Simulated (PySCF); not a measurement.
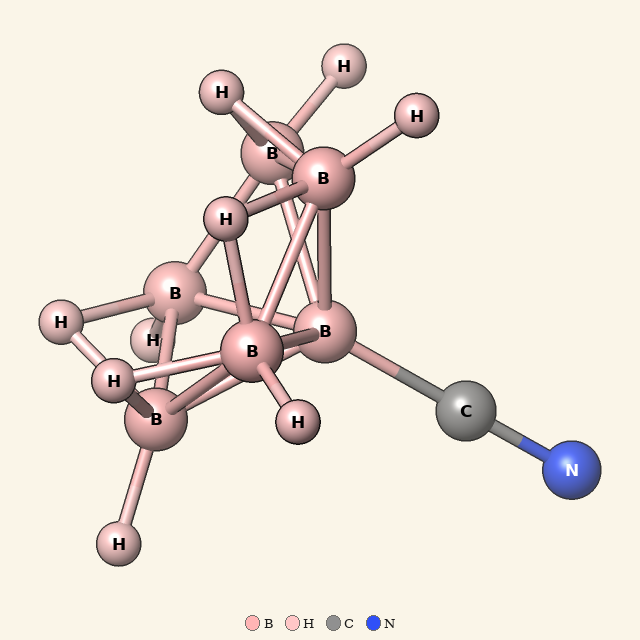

Distant atoms are faded towards the background colour. The computed structure is the end point of a PBE0-D3(BJ)/def2-SVP optimisation. No frequency run is at hand to confirm it as a minimum.

### Which symmetry elements does this geometry have?

It has 1 mirror plane, so the point group is Cs. The group has 2 operations. The geometry is achiral, and symmetry allows a dipole moment.

Timing: the PBE0-D3(BJ)/def2-SVP geometry optimisation behind this (17 atoms in its input) needed 2.1 min (wall time) on one thread of Intel Xeon Platinum 8488C, with a peak memory of 0.7 GiB. The host was shared with other jobs.
